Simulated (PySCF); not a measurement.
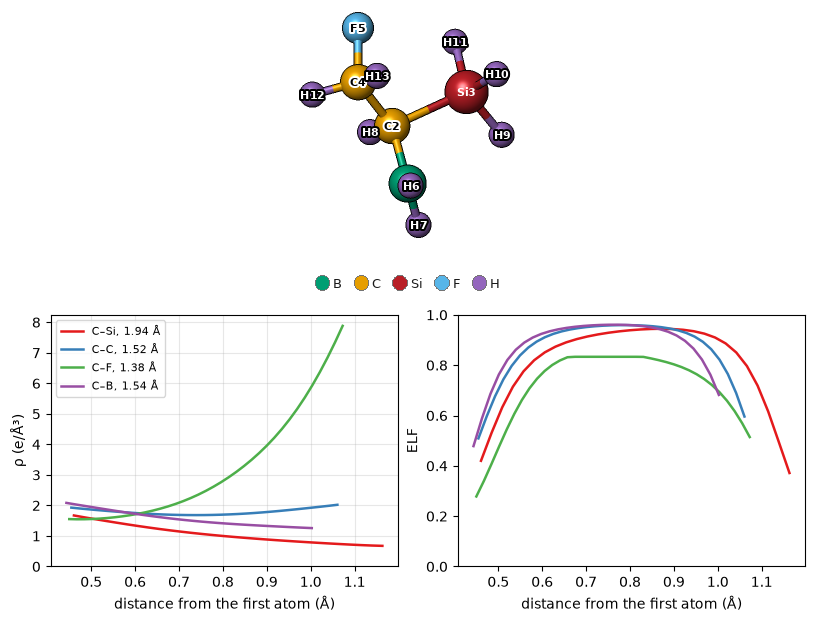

Figure. C2H8BFSi (SMILES B[C@H]([SiH3])CF). Electron density and electron localisation function along straight lines between neighbouring atoms. The curves leave out the atomic cores. The structure is drawn too.

Geometry: GFN2-xTB.

Method: PBE0/def2-SVPD, SCF density, gas phase in PySCF 2.14.0.

Input file:

```
{"job": {"kind": "uv", "xc": "PBE0", "basis": "def2-SVPD", "nstates": 8, "ntriplets": 3}, "charge": 0, "multiplicity": 1}
B      0.155965     1.651096    -0.240408
C     -0.259008     0.301921     0.380633
Si     1.327033    -0.806275     0.257277
C     -1.405812    -0.422076    -0.295309
F     -1.499291    -1.733948     0.136104
H     -0.069757     1.879959    -1.366299
H      0.738656     2.433141     0.404593
H     -0.467986     0.360971     1.451402
H      2.467841    -0.092891     0.833351
H      1.586607    -1.111695    -1.151103
H      1.069922    -2.029031     1.014468
H     -2.372882     0.037693    -0.062031
H     -1.275676    -0.468379    -1.380407
```

Command:

```sh
OMP_NUM_THREADS=1 python probes_run.py task.json out
```

What can be read from the curves?

C–Si (1.94 Å): ρ at the midpoint is about 0.82 e/Å³; the ELF peaks at about 0.95 between the atoms; a shared electron pair.
C–C (1.52 Å): the density is about 1.7 e/Å³ at the midpoint; the ELF peaks at about 0.95 between the atoms (a covalent bond).
C–F (1.38 Å): the density is about 2 e/Å³ at the midpoint, with its minimum of 1.5 e/Å³ about 0.5 Å from C; the ELF peaks at about 0.85 between the atoms, as expected for a polar covalent bond.
C–B (1.54 Å): ρ is about 1.4 e/Å³ halfway; the ELF peaks at about 0.95 between the atoms (a shared electron pair).

Run time: the TDDFT PBE0/def2-SVPD run behind this (13 atoms in its input) needed 22 s of wall time on one thread of Arm Neoverse V2, with a peak memory of 0.7 GiB. The host was shared, so the time is rough.
